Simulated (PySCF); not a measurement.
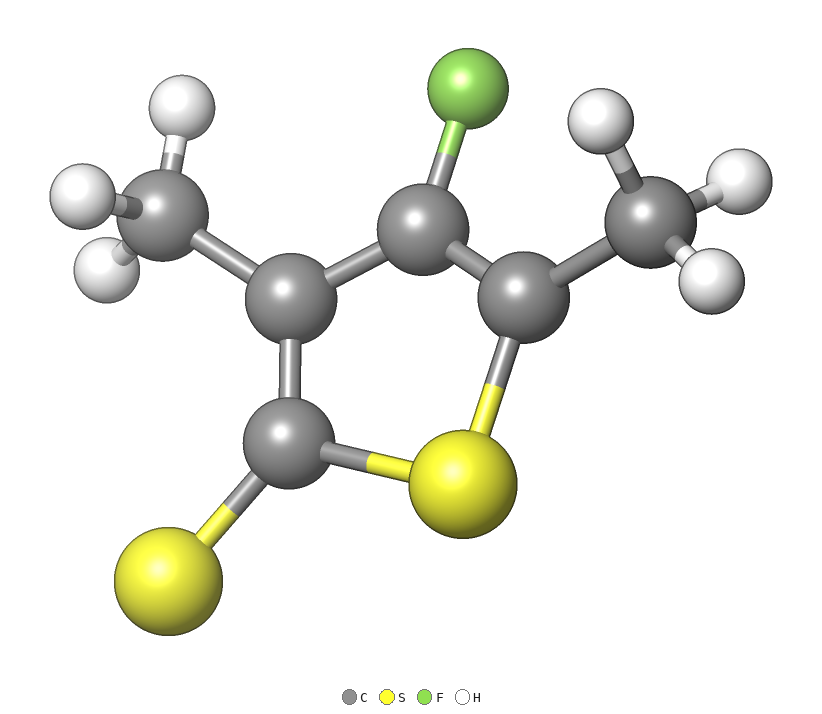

The species has charge −1 and is a spin singlet. Geometry: a frame of a GFN2-xTB molecular-dynamics simulation, not a minimum. Properties computed with PBE0/pcSseg-1, gas phase (PySCF 2.14.0).

### Estimate the HOMO energy (Kohn–Sham orbital).

−0.43 eV.

Cost: the PBE0/pcSseg-1 NMR shielding run behind this (15 atoms in its input) needed 29 s on one thread of Intel Xeon Platinum 8488C, with a peak memory of 0.91 GiB. The host was shared with other jobs, which can slow a run.
